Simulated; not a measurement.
A ladder of methods for SiO (SMILES O=[Si])

SiO has 2 atoms, charge 0, and is taken as a singlet. SMILES: `O=[Si]`. Geometry: relaxed at PBE0-D4/def2-TZVP. The run starts from this shape.

| atom | x (Å) | y (Å) | z (Å) |
| --- | --- | --- | --- |
| O | -0.6407 | 0.2315 | -0.3240 |
| Si | 0.6407 | -0.2315 | 0.3240 |

Each level gives the adiabatic ionisation energy (to the doublet cation, no zero-point term) (eV). The values are calculated.

```json
{"level": "HF/cc-pVTZ", "kind": "Hartree–Fock", "program": "unnamed code", "value (eV)": "9.64", "less CCSD(T)/cc-pVTZ": "-1.95", "CPU time (all runs)": "5.1 s"}
{"level": "BLYP/cc-pVTZ", "kind": "GGA", "program": "unnamed code", "value (eV)": "11.15", "less CCSD(T)/cc-pVTZ": "-0.44", "CPU time (all runs)": "5.1 s"}
{"level": "MP2/cc-pVTZ", "kind": "perturbation theory", "program": "unnamed code", "value (eV)": "11.98", "less CCSD(T)/cc-pVTZ": "+0.39", "CPU time (all runs)": "8.5 s"}
{"level": "CCSD(T)/cc-pVTZ", "kind": "coupled cluster or CI", "program": "unnamed code", "value (eV)": "11.59", "less CCSD(T)/cc-pVTZ": "0.00", "CPU time (all runs)": "92 s"}
```

CCSD(T)/cc-pVTZ is the highest level here, not the true value. The values span 9.64 to 11.98 eV. CPU times are rough (shared hosts): they show what a rung costs within a factor of a few.

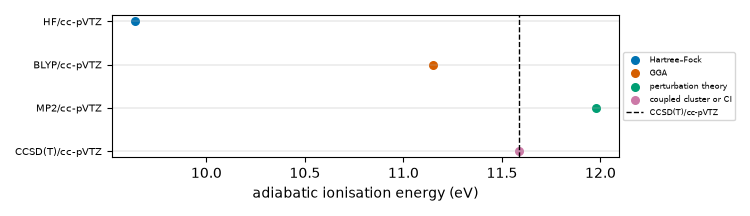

The values of the table, level by level.
